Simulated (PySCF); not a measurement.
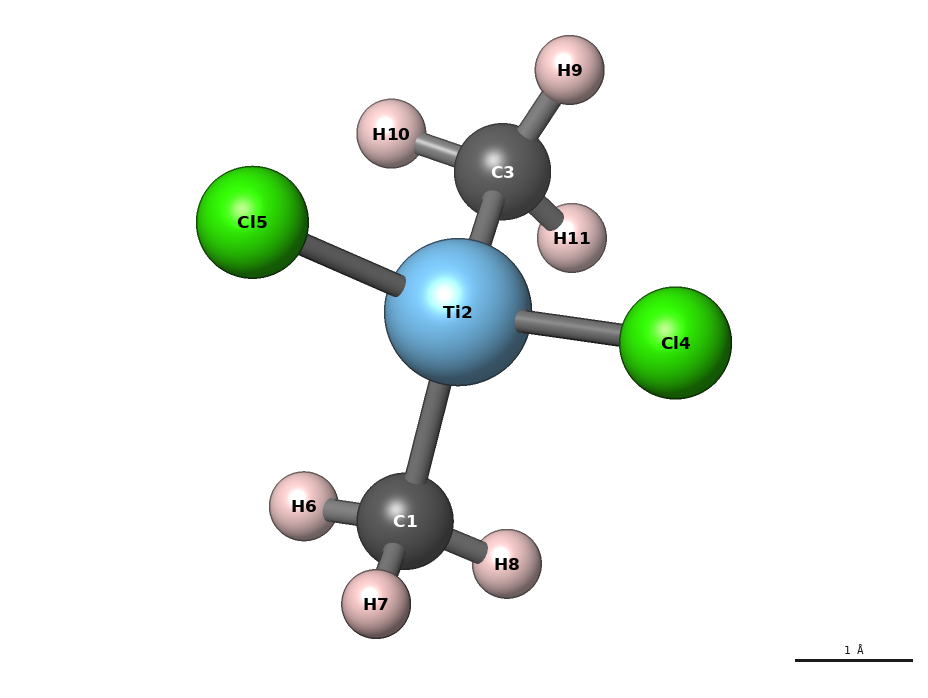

Numbered structure. The species is neutral and a spin singlet. Computed geometry: PBE0-D3(BJ)/def2-SVP optimisation. No frequency run is at hand to confirm it as a minimum.

Give these bond angles: Ti2–C1–H6, Ti2–C1–H7, Ti2–C1–H8, C1–Ti2–C3, C1–Ti2–Cl4, C1–Ti2–Cl5, C3–Ti2–Cl4, C3–Ti2–Cl5, Cl4–Ti2–Cl5, Ti2–C3–H9, Ti2–C3–H10, Ti2–C3–H11.

```
      angle  degrees
  Ti2–C1–H6    108.6
  Ti2–C1–H7    108.9
  Ti2–C1–H8    108.9
  C1–Ti2–C3    104.6
 C1–Ti2–Cl4    106.8
 C1–Ti2–Cl5    108.9
 C3–Ti2–Cl4    107.8
 C3–Ti2–Cl5    108.3
Cl4–Ti2–Cl5    119.5
  Ti2–C3–H9    108.6
 Ti2–C3–H10    109.3
 Ti2–C3–H11    108.4
```

Run time: the PBE0-D3(BJ)/def2-SVP geometry optimisation behind this (11 atoms in its input) took 97 s of wall time on one thread of Arm Neoverse V1, with a peak memory of 0.52 GiB. The host was shared with other jobs.
